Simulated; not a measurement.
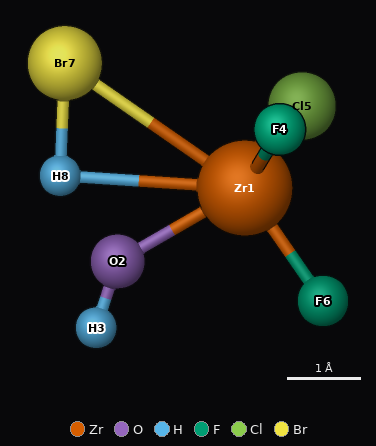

The starting structure (ball-and-stick view, seen at a tilt; atoms are numbered from 1 in the order of the input). Sticks mark near contacts. Bond lengths as drawn: Br–H 1.56 Å, Br–Zr 3.03 Å, Cl–Zr 2.36 Å, F–Zr 1.90 Å, H–O 0.97 Å, H–Zr 2.56 Å and O–Zr 2.04 Å.

Molecular dynamics of ZrH2BrClOF2 (part 1 of 4)

System: ZrH2BrClOF2.
Method: RKS B3LYP-D4/def2-SVP.

It belongs to a series of runs on one base structure; here: dynamics from the highest image of the converged band. Figures and captions count atoms from 1; the log counts them from 0 in places.

The input:
```yaml
crystal:
  periodic: [false, false, false]
  atoms:
    - { symbol: Zr, position_ang: [0.001965, 0.206341, 0.010323] }
    - { symbol: O, position_ang: [-0.209599, 0.185815, 2.035361] }
    - { symbol: H, position_ang: [-0.602038, -0.381547, 2.712303] }
    - { symbol: F, position_ang: [1.702746, -0.109897, -0.774106] }
    - { symbol: Cl, position_ang: [-1.382969, 1.668803, -1.215197] }
    - { symbol: F, position_ang: [-0.834632, -1.47675, -0.252069] }
    - { symbol: Br, position_ang: [1.300265, 2.528604, 1.457842] }
    - { symbol: H, position_ang: [0.523361, 1.400631, 2.213344] }
basis:
  gaussian: { orbitals: def2-SVP }
hamiltonian:
  xc: b3lyp
  dispersion: d4
md:
  timestep: 0.5
  n_steps: 200
  ensemble: nve
  temperature: 300.0
  initial_velocities: maxwell_boltzmann
  seed: 8293
```

Launch command:
```bash
dft run input.yaml --threads 4 --pin off --max-ram 5120MiB --backend cpu --events-out ev --progress --plain --runs-dir out
```

What the program printed:
```
Engine: dft, aarch64-unknown-linux-gnu
Functional definition: B3LYP
  parameter a0 = 0.2
  parameter ax = 0.72
  parameter ac = 0.81
  exchange = (1 - a0 - ax)*slater_x + ax*b88_x + a0*exact_x
  correlation = (1 - ac)*vwn_rpa_c + ac*lyp_c
1377 factors; integrals over basis functions are off by at most 2.5e-4 eV
mean field evaluation 1: about -91346.0557 eV, gradient 7.2e1 eV
mean field evaluation 2: about -91289.0921 eV, gradient 2.0e2 eV
mean field evaluation 4: about -91354.6410 eV, gradient 1.1e1 eV
mean field evaluation 8: about -91354.8933 eV, gradient 4.3e-1 eV
mean field evaluation 16: about -91354.8937 eV, gradient 9.9e-5 eV
mean field -91354.89371086 eV, -3357.2304213032 hartree, gradient 1.7e-5 eV, S^2 0.000000; 0 other end points of the search recorded, 0 dependent functions left out
the calculation of the forces begins
reference -91354.89404732 eV, -3357.2304336677 hartree; 46, 46 occupied and 87, 87 virtual orbitals, 1377 factors
md step     0: t =     0.00 fs  T =   300.0 K  F+E_penalty+E_count = -91355.27472972 eV  E_kin = 0.232668 eV  conserved = -91355.04206173 eV  (30 SCF iters)
these checks for a lower state are left out or cut short: starts, cluster_reference, orbital_swaps, neighbouring_geometries, increment
1377 factors; integrals over basis functions are off by at most 2.5e-4 eV
mean field -91354.89267927 eV, -3357.2303833929 hartree, gradient 1.1e-5 eV, S^2 0.000000; 0 other end points of the search recorded, 0 dependent functions left out
the calculation of the forces begins
reference -91354.89301571 eV, -3357.2303957569 hartree; 46, 46 occupied and 87, 87 virtual orbitals, 1377 factors
md step     1: t =     0.50 fs  T =   299.0 K  F+E_penalty+E_count = -91355.27397683 eV  E_kin = 0.231924 eV  conserved = -91355.04205327 eV  (34 SCF iters, 3 dispersion substeps)
[... from here on the SCF iterations and repeated set-up lines of each step are left out, up to the last step ...]
md step     2: t =     1.00 fs  T =   296.3 K  F+E_penalty+E_count = -91355.27179544 eV  E_kin = 0.229766 eV  conserved = -91355.04202906 eV  (33 SCF iters, 3 dispersion substeps)
md step     3: t =     1.50 fs  T =   292.1 K  F+E_penalty+E_count = -91355.26856721 eV  E_kin = 0.226567 eV  conserved = -91355.04200003 eV  (34 SCF iters, 3 dispersion substeps)
md step     4: t =     2.00 fs  T =   287.2 K  F+E_penalty+E_count = -91355.26474679 eV  E_kin = 0.222768 eV  conserved = -91355.04197838 eV  (34 SCF iters, 3 dispersion substeps)
md step     5: t =     2.50 fs  T =   282.0 K  F+E_penalty+E_count = -91355.26067437 eV  E_kin = 0.218702 eV  conserved = -91355.04197201 eV  (26 SCF iters, 3 dispersion substeps)
md step     6: t =     3.00 fs  T =   276.5 K  F+E_penalty+E_count = -91355.25645356 eV  E_kin = 0.214473 eV  conserved = -91355.04198088 eV  (26 SCF iters, 3 dispersion substeps)
md step     7: t =     3.50 fs  T =   270.7 K  F+E_penalty+E_count = -91355.25194461 eV  E_kin = 0.209946 eV  conserved = -91355.04199866 eV  (26 SCF iters, 3 dispersion substeps)
md step     8: t =     4.00 fs  T =   264.1 K  F+E_penalty+E_count = -91355.24686970 eV  E_kin = 0.204856 eV  conserved = -91355.04201363 eV  (26 SCF iters, 3 dispersion substeps)
md step     9: t =     4.50 fs  T =   256.6 K  F+E_penalty+E_count = -91355.24099370 eV  E_kin = 0.198979 eV  conserved = -91355.04201482 eV  (26 SCF iters, 3 dispersion substeps)
md step    10: t =     5.00 fs  T =   247.9 K  F+E_penalty+E_count = -91355.23429586 eV  E_kin = 0.192298 eV  conserved = -91355.04199749 eV  (25 SCF iters, 3 dispersion substeps)
md step    11: t =     5.50 fs  T =   238.6 K  F+E_penalty+E_count = -91355.22704289 eV  E_kin = 0.185076 eV  conserved = -91355.04196648 eV  (26 SCF iters, 3 dispersion substeps)
md step    12: t =     6.00 fs  T =   229.2 K  F+E_penalty+E_count = -91355.21970899 eV  E_kin = 0.177773 eV  conserved = -91355.04193580 eV  (26 SCF iters, 3 dispersion substeps)
md step    13: t =     6.50 fs  T =   220.3 K  F+E_penalty+E_count = -91355.21276428 eV  E_kin = 0.170844 eV  conserved = -91355.04192033 eV  (26 SCF iters, 3 dispersion substeps)
md step    14: t =     7.00 fs  T =   212.1 K  F+E_penalty+E_count = -91355.20644665 eV  E_kin = 0.164519 eV  conserved = -91355.04192734 eV  (26 SCF iters, 3 dispersion substeps)
md step    15: t =     7.50 fs  T =   204.6 K  F+E_penalty+E_count = -91355.20065248 eV  E_kin = 0.158701 eV  conserved = -91355.04195128 eV  (26 SCF iters, 3 dispersion substeps)
md step    16: t =     8.00 fs  T =   197.3 K  F+E_penalty+E_count = -91355.19501912 eV  E_kin = 0.153041 eV  conserved = -91355.04197764 eV  (26 SCF iters, 3 dispersion substeps)
md step    17: t =     8.50 fs  T =   189.7 K  F+E_penalty+E_count = -91355.18914755 eV  E_kin = 0.147156 eV  conserved = -91355.04199122 eV  (26 SCF iters, 3 dispersion substeps)
md step    18: t =     9.00 fs  T =   181.6 K  F+E_penalty+E_count = -91355.18283362 eV  E_kin = 0.140849 eV  conserved = -91355.04198469 eV  (26 SCF iters, 3 dispersion substeps)
md step    19: t =     9.50 fs  T =   173.1 K  F+E_penalty+E_count = -91355.17618167 eV  E_kin = 0.134220 eV  conserved = -91355.04196145 eV  (26 SCF iters, 3 dispersion substeps)
md step    20: t =    10.00 fs  T =   164.6 K  F+E_penalty+E_count = -91355.16955561 eV  E_kin = 0.127623 eV  conserved = -91355.04193264 eV  (26 SCF iters, 3 dispersion substeps)
md step    21: t =    10.50 fs  T =   156.7 K  F+E_penalty+E_count = -91355.16341040 eV  E_kin = 0.121500 eV  conserved = -91355.04191026 eV  (30 SCF iters, 3 dispersion substeps)
md step    22: t =    11.00 fs  T =   149.8 K  F+E_penalty+E_count = -91355.15809782 eV  E_kin = 0.116195 eV  conserved = -91355.04190320 eV  (26 SCF iters, 3 dispersion substeps)
md step    23: t =    11.50 fs  T =   144.2 K  F+E_penalty+E_count = -91355.15373000 eV  E_kin = 0.111817 eV  conserved = -91355.04191278 eV  (26 SCF iters, 3 dispersion substeps)
md step    24: t =    12.00 fs  T =   139.5 K  F+E_penalty+E_count = -91355.15015932 eV  E_kin = 0.108227 eV  conserved = -91355.04193253 eV  (26 SCF iters, 3 dispersion substeps)
md step    25: t =    12.50 fs  T =   135.6 K  F+E_penalty+E_count = -91355.14708039 eV  E_kin = 0.105130 eV  conserved = -91355.04195083 eV  (26 SCF iters, 3 dispersion substeps)
md step    26: t =    13.00 fs  T =   131.8 K  F+E_penalty+E_count = -91355.14421235 eV  E_kin = 0.102256 eV  conserved = -91355.04195595 eV  (26 SCF iters, 3 dispersion substeps)
md step    27: t =    13.50 fs  T =   128.3 K  F+E_penalty+E_count = -91355.14148010 eV  E_kin = 0.099538 eV  conserved = -91355.04194227 eV  (26 SCF iters, 3 dispersion substeps)
md step    28: t =    14.00 fs  T =   125.3 K  F+E_penalty+E_count = -91355.13909854 eV  E_kin = 0.097184 eV  conserved = -91355.04191436 eV  (26 SCF iters, 3 dispersion substeps)
md step    29: t =    14.50 fs  T =   123.3 K  F+E_penalty+E_count = -91355.13749861 eV  E_kin = 0.095612 eV  conserved = -91355.04188615 eV  (26 SCF iters, 3 dispersion substeps)
md step    30: t =    15.00 fs  T =   122.8 K  F+E_penalty+E_count = -91355.13711369 eV  E_kin = 0.095240 eV  conserved = -91355.04187338 eV  (26 SCF iters, 3 dispersion substeps)
md step    31: t =    15.50 fs  T =   124.1 K  F+E_penalty+E_count = -91355.13813882 eV  E_kin = 0.096255 eV  conserved = -91355.04188426 eV  (25 SCF iters, 3 dispersion substeps)
md step    32: t =    16.00 fs  T =   127.0 K  F+E_penalty+E_count = -91355.14040577 eV  E_kin = 0.098492 eV  conserved = -91355.04191415 eV  (26 SCF iters, 3 dispersion substeps)
md step    33: t =    16.50 fs  T =   130.9 K  F+E_penalty+E_count = -91355.14345378 eV  E_kin = 0.101505 eV  conserved = -91355.04194838 eV  (26 SCF iters, 3 dispersion substeps)
md step    34: t =    17.00 fs  T =   135.1 K  F+E_penalty+E_count = -91355.14675278 eV  E_kin = 0.104781 eV  conserved = -91355.04197143 eV  (26 SCF iters, 3 dispersion substeps)
md step    35: t =    17.50 fs  T =   139.2 K  F+E_penalty+E_count = -91355.14994376 eV  E_kin = 0.107969 eV  conserved = -91355.04197512 eV  (26 SCF iters, 3 dispersion substeps)
md step    36: t =    18.00 fs  T =   143.1 K  F+E_penalty+E_count = -91355.15296686 eV  E_kin = 0.111005 eV  conserved = -91355.04196206 eV  (27 SCF iters, 3 dispersion substeps)
md step    37: t =    18.50 fs  T =   147.1 K  F+E_penalty+E_count = -91355.15602513 eV  E_kin = 0.114083 eV  conserved = -91355.04194235 eV  (27 SCF iters, 3 dispersion substeps)
md step    38: t =    19.00 fs  T =   151.5 K  F+E_penalty+E_count = -91355.15942642 eV  E_kin = 0.117498 eV  conserved = -91355.04192829 eV  (27 SCF iters, 3 dispersion substeps)
md step    39: t =    19.50 fs  T =   156.6 K  F+E_penalty+E_count = -91355.16339176 eV  E_kin = 0.121463 eV  conserved = -91355.04192837 eV  (27 SCF iters, 3 dispersion substeps)
md step    40: t =    20.00 fs  T =   162.4 K  F+E_penalty+E_count = -91355.16792117 eV  E_kin = 0.125977 eV  conserved = -91355.04194394 eV  (27 SCF iters, 3 dispersion substeps)
md step    41: t =    20.50 fs  T =   168.7 K  F+E_penalty+E_count = -91355.17277208 eV  E_kin = 0.130803 eV  conserved = -91355.04196866 eV  (27 SCF iters, 3 dispersion substeps)
md step    42: t =    21.00 fs  T =   174.8 K  F+E_penalty+E_count = -91355.17755831 eV  E_kin = 0.135567 eV  conserved = -91355.04199113 eV  (27 SCF iters, 3 dispersion substeps)
md step    43: t =    21.50 fs  T =   180.4 K  F+E_penalty+E_count = -91355.18192885 eV  E_kin = 0.139929 eV  conserved = -91355.04199981 eV  (26 SCF iters, 3 dispersion substeps)
md step    44: t =    22.00 fs  T =   185.4 K  F+E_penalty+E_count = -91355.18574630 eV  E_kin = 0.143757 eV  conserved = -91355.04198918 eV  (31 SCF iters, 3 dispersion substeps)
md step    45: t =    22.50 fs  T =   189.8 K  F+E_penalty+E_count = -91355.18917058 eV  E_kin = 0.147207 eV  conserved = -91355.04196386 eV  (26 SCF iters, 3 dispersion substeps)
md step    46: t =    23.00 fs  T =   194.2 K  F+E_penalty+E_count = -91355.19258646 eV  E_kin = 0.150649 eV  conserved = -91355.04193764 eV  (26 SCF iters, 3 dispersion substeps)
md step    47: t =    23.50 fs  T =   199.2 K  F+E_penalty+E_count = -91355.19639205 eV  E_kin = 0.154466 eV  conserved = -91355.04192651 eV  (26 SCF iters, 3 dispersion substeps)
md step    48: t =    24.00 fs  T =   204.8 K  F+E_penalty+E_count = -91355.20075601 eV  E_kin = 0.158817 eV  conserved = -91355.04193885 eV  (26 SCF iters, 3 dispersion substeps)
md step    49: t =    24.50 fs  T =   210.8 K  F+E_penalty+E_count = -91355.20548784 eV  E_kin = 0.163517 eV  conserved = -91355.04197055 eV  (26 SCF iters, 3 dispersion substeps)
md step    50: t =    25.00 fs  T =   216.7 K  F+E_penalty+E_count = -91355.21010179 eV  E_kin = 0.168095 eV  conserved = -91355.04200723 eV  (25 SCF iters, 3 dispersion substeps)
md step    51: t =    25.50 fs  T =   221.8 K  F+E_penalty+E_count = -91355.21403785 eV  E_kin = 0.172005 eV  conserved = -91355.04203280 eV  (26 SCF iters, 3 dispersion substeps)
md step    52: t =    26.00 fs  T =   225.5 K  F+E_penalty+E_count = -91355.21690836 eV  E_kin = 0.174870 eV  conserved = -91355.04203803 eV  (26 SCF iters, 3 dispersion substeps)
md step    53: t =    26.50 fs  T =   227.7 K  F+E_penalty+E_count = -91355.21863921 eV  E_kin = 0.176615 eV  conserved = -91355.04202450 eV  (26 SCF iters, 3 dispersion substeps)
md step    54: t =    27.00 fs  T =   228.8 K  F+E_penalty+E_count = -91355.21944818 eV  E_kin = 0.177446 eV  conserved = -91355.04200184 eV  (25 SCF iters, 3 dispersion substeps)
md step    55: t =    27.50 fs  T =   229.1 K  F+E_penalty+E_count = -91355.21969596 eV  E_kin = 0.177714 eV  conserved = -91355.04198213 eV  (25 SCF iters, 3 dispersion substeps)
md step    56: t =    28.00 fs  T =   229.2 K  F+E_penalty+E_count = -91355.21969609 eV  E_kin = 0.177722 eV  conserved = -91355.04197456 eV  (26 SCF iters, 3 dispersion substeps)
md step    57: t =    28.50 fs  T =   229.0 K  F+E_penalty+E_count = -91355.21957120 eV  E_kin = 0.177590 eV  conserved = -91355.04198155 eV  (26 SCF iters, 3 dispersion substeps)
md step    58: t =    29.00 fs  T =   228.5 K  F+E_penalty+E_count = -91355.21921432 eV  E_kin = 0.177216 eV  conserved = -91355.04199816 eV  (26 SCF iters, 3 dispersion substeps)
md step    59: t =    29.50 fs  T =   227.4 K  F+E_penalty+E_count = -91355.21836707 eV  E_kin = 0.176353 eV  conserved = -91355.04201385 eV  (26 SCF iters, 3 dispersion substeps)
md step    60: t =    30.00 fs  T =   225.3 K  F+E_penalty+E_count = -91355.21678273 eV  E_kin = 0.174765 eV  conserved = -91355.04201762 eV  (26 SCF iters, 3 dispersion substeps)
md step    61: t =    30.50 fs  T =   222.3 K  F+E_penalty+E_count = -91355.21440031 eV  E_kin = 0.172397 eV  conserved = -91355.04200298 eV  (25 SCF iters, 3 dispersion substeps)
md step    62: t =    31.00 fs  T =   218.5 K  F+E_penalty+E_count = -91355.21144264 eV  E_kin = 0.169470 eV  conserved = -91355.04197276 eV  (26 SCF iters, 3 dispersion substeps)
md step    63: t =    31.50 fs  T =   214.6 K  F+E_penalty+E_count = -91355.20837150 eV  E_kin = 0.166432 eV  conserved = -91355.04193904 eV  (25 SCF iters, 3 dispersion substeps)
md step    64: t =    32.00 fs  T =   211.2 K  F+E_penalty+E_count = -91355.20570240 eV  E_kin = 0.163785 eV  conserved = -91355.04191741 eV  (26 SCF iters, 3 dispersion substeps)
md step    65: t =    32.50 fs  T =   208.7 K  F+E_penalty+E_count = -91355.20376757 eV  E_kin = 0.161850 eV  conserved = -91355.04191779 eV  (26 SCF iters, 3 dispersion substeps)
md step    66: t =    33.00 fs  T =   207.1 K  F+E_penalty+E_count = -91355.20256185 eV  E_kin = 0.160623 eV  conserved = -91355.04193900 eV  (26 SCF iters, 3 dispersion substeps)
md step    67: t =    33.50 fs  T =   206.0 K  F+E_penalty+E_count = -91355.20176198 eV  E_kin = 0.159793 eV  conserved = -91355.04196895 eV  (26 SCF iters, 3 dispersion substeps)
md step    68: t =    34.00 fs  T =   204.9 K  F+E_penalty+E_count = -91355.20090836 eV  E_kin = 0.158916 eV  conserved = -91355.04199240 eV  (26 SCF iters, 3 dispersion substeps)
md step    69: t =    34.50 fs  T =   203.3 K  F+E_penalty+E_count = -91355.19963866 eV  E_kin = 0.157639 eV  conserved = -91355.04199961 eV  (31 SCF iters, 3 dispersion substeps)
md step    70: t =    35.00 fs  T =   201.0 K  F+E_penalty+E_count = -91355.19784478 eV  E_kin = 0.155855 eV  conserved = -91355.04198948 eV  (25 SCF iters, 3 dispersion substeps)
md step    71: t =    35.50 fs  T =   198.2 K  F+E_penalty+E_count = -91355.19568924 eV  E_kin = 0.153720 eV  conserved = -91355.04196926 eV  (26 SCF iters, 3 dispersion substeps)
md step    72: t =    36.00 fs  T =   195.4 K  F+E_penalty+E_count = -91355.19349406 eV  E_kin = 0.151545 eV  conserved = -91355.04194954 eV  (27 SCF iters, 3 dispersion substeps)
md step    73: t =    36.50 fs  T =   192.9 K  F+E_penalty+E_count = -91355.19157574 eV  E_kin = 0.149637 eV  conserved = -91355.04193895 eV  (27 SCF iters, 3 dispersion substeps)
md step    74: t =    37.00 fs  T =   191.0 K  F+E_penalty+E_count = -91355.19010852 eV  E_kin = 0.148168 eV  conserved = -91355.04194089 eV  (27 SCF iters, 3 dispersion substeps)
md step    75: t =    37.50 fs  T =   189.7 K  F+E_penalty+E_count = -91355.18907183 eV  E_kin = 0.147120 eV  conserved = -91355.04195178 eV  (25 SCF iters, 3 dispersion substeps)
md step    76: t =    38.00 fs  T =   188.7 K  F+E_penalty+E_count = -91355.18830267 eV  E_kin = 0.146339 eV  conserved = -91355.04196342 eV  (26 SCF iters, 3 dispersion substeps)
md step    77: t =    38.50 fs  T =   187.8 K  F+E_penalty+E_count = -91355.18762564 eV  E_kin = 0.145659 eV  conserved = -91355.04196621 eV  (24 SCF iters, 3 dispersion substeps)
md step    78: t =    39.00 fs  T =   187.0 K  F+E_penalty+E_count = -91355.18700268 eV  E_kin = 0.145048 eV  conserved = -91355.04195437 eV  (25 SCF iters, 3 dispersion substeps)
md step    79: t =    39.50 fs  T =   186.6 K  F+E_penalty+E_count = -91355.18662169 eV  E_kin = 0.144692 eV  conserved = -91355.04193004 eV  (25 SCF iters, 3 dispersion substeps)
md step    80: t =    40.00 fs  T =   186.9 K  F+E_penalty+E_count = -91355.18685982 eV  E_kin = 0.144956 eV  conserved = -91355.04190422 eV  (25 SCF iters, 3 dispersion substeps)
md step    81: t =    40.50 fs  T =   188.5 K  F+E_penalty+E_count = -91355.18811308 eV  E_kin = 0.146221 eV  conserved = -91355.04189184 eV  (25 SCF iters, 3 dispersion substeps)
md step    82: t =    41.00 fs  T =   191.7 K  F+E_penalty+E_count = -91355.19056765 eV  E_kin = 0.148664 eV  conserved = -91355.04190328 eV  (25 SCF iters, 3 dispersion substeps)
md step    83: t =    41.50 fs  T =   196.1 K  F+E_penalty+E_count = -91355.19404166 eV  E_kin = 0.152104 eV  conserved = -91355.04193753 eV  (26 SCF iters, 3 dispersion substeps)
md step    84: t =    42.00 fs  T =   201.2 K  F+E_penalty+E_count = -91355.19800175 eV  E_kin = 0.156020 eV  conserved = -91355.04198174 eV  (26 SCF iters, 3 dispersion substeps)
md step    85: t =    42.50 fs  T =   206.0 K  F+E_penalty+E_count = -91355.20175934 eV  E_kin = 0.159741 eV  conserved = -91355.04201814 eV  (26 SCF iters, 3 dispersion substeps)
md step    86: t =    43.00 fs  T =   209.8 K  F+E_penalty+E_count = -91355.20474384 eV  E_kin = 0.162711 eV  conserved = -91355.04203328 eV  (27 SCF iters, 3 dispersion substeps)
md step    87: t =    43.50 fs  T =   212.3 K  F+E_penalty+E_count = -91355.20671216 eV  E_kin = 0.164688 eV  conserved = -91355.04202393 eV  (26 SCF iters, 3 dispersion substeps)
md step    88: t =    44.00 fs  T =   213.8 K  F+E_penalty+E_count = -91355.20780205 eV  E_kin = 0.165805 eV  conserved = -91355.04199714 eV  (27 SCF iters, 3 dispersion substeps)
md step    89: t =    44.50 fs  T =   214.6 K  F+E_penalty+E_count = -91355.20842584 eV  E_kin = 0.166460 eV  conserved = -91355.04196571 eV  (26 SCF iters, 3 dispersion substeps)
md step    90: t =    45.00 fs  T =   215.5 K  F+E_penalty+E_count = -91355.20907184 eV  E_kin = 0.167129 eV  conserved = -91355.04194236 eV  (26 SCF iters, 3 dispersion substeps)
md step    91: t =    45.50 fs  T =   216.8 K  F+E_penalty+E_count = -91355.21010532 eV  E_kin = 0.168170 eV  conserved = -91355.04193485 eV  (26 SCF iters, 3 dispersion substeps)
md step    92: t =    46.00 fs  T =   218.8 K  F+E_penalty+E_count = -91355.21164538 eV  E_kin = 0.169702 eV  conserved = -91355.04194369 eV  (26 SCF iters, 3 dispersion substeps)
md step    93: t =    46.50 fs  T =   221.3 K  F+E_penalty+E_count = -91355.21355641 eV  E_kin = 0.171594 eV  conserved = -91355.04196248 eV  (30 SCF iters, 3 dispersion substeps)
md step    94: t =    47.00 fs  T =   223.8 K  F+E_penalty+E_count = -91355.21554860 eV  E_kin = 0.173568 eV  conserved = -91355.04198079 eV  (25 SCF iters, 3 dispersion substeps)
md step    95: t =    47.50 fs  T =   226.1 K  F+E_penalty+E_count = -91355.21733988 eV  E_kin = 0.175351 eV  conserved = -91355.04198923 eV  (25 SCF iters, 3 dispersion substeps)
md step    96: t =    48.00 fs  T =   228.0 K  F+E_penalty+E_count = -91355.21880077 eV  E_kin = 0.176816 eV  conserved = -91355.04198454 eV  (26 SCF iters, 3 dispersion substeps)
md step    97: t =    48.50 fs  T =   229.6 K  F+E_penalty+E_count = -91355.22000222 eV  E_kin = 0.178030 eV  conserved = -91355.04197221 eV  (27 SCF iters, 3 dispersion substeps)
md step    98: t =    49.00 fs  T =   231.0 K  F+E_penalty+E_count = -91355.22112891 eV  E_kin = 0.179165 eV  conserved = -91355.04196422 eV  (27 SCF iters, 3 dispersion substeps)
md step    99: t =    49.50 fs  T =   232.5 K  F+E_penalty+E_count = -91355.22229772 eV  E_kin = 0.180326 eV  conserved = -91355.04197137 eV  (27 SCF iters, 3 dispersion substeps)
md step   100: t =    50.00 fs  T =   233.9 K  F+E_penalty+E_count = -91355.22339487 eV  E_kin = 0.181399 eV  conserved = -91355.04199557 eV  (27 SCF iters, 3 dispersion substeps)
```

The B3LYP-D4/def2-SVP dynamics run behind this (8 atoms in its input) took 10 min of wall time on 4 threads of Arm Neoverse V1, with a peak memory of 0.4 GiB. The host was shared with other jobs. The program was a development build.
